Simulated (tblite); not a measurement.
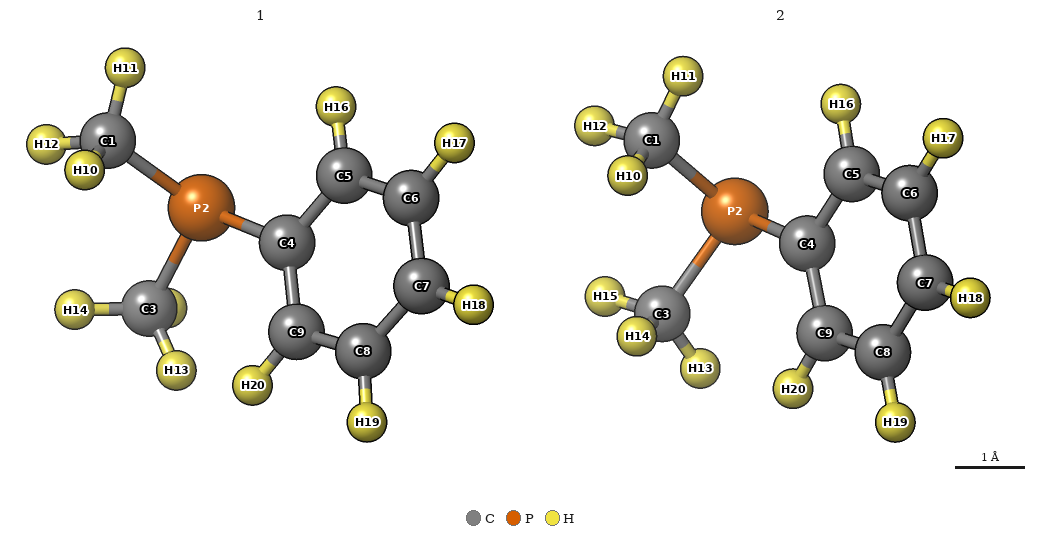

Two geometries of C₈H₁₁P, drawn at one scale. One is the start of a relaxation, the other its converged end. Style: ball-and-stick. Shown from a free direction.

Level of theory: GFN2-xTB geometry optimisation, gas phase (tblite). 

**Which geometry has the lower energy?**

Structure 2 is the relaxed one. The largest move after the best rigid fit is that of H15, 1.42 Å. Largest moves by element: H 1.42 Å, P 0.42 Å, C 0.40 Å. Near-neighbour distances that change, for instance: C1–H12 1.140 → 1.089 Å, C3–H15 1.116 → 1.089 Å, C1–H10 1.107 → 1.089 Å, C7–H18 1.098 → 1.080 Å. Among the angles between lasting bonds that change: C1–P2–C4 112.8° → 97.8°, C1–P2–C3 107.2° → 96.9°, C3–P2–C4 110.8° → 101.0°. Among other motions, torsion angles change about P2–C3 by about 65°, P2–C4 by about 25°. Over 173 geometry steps the energy falls by 17.8 kcal/mol. Cost: 1.4 s on 1 thread of AMD EPYC 7R13 Processor, on a shared host.
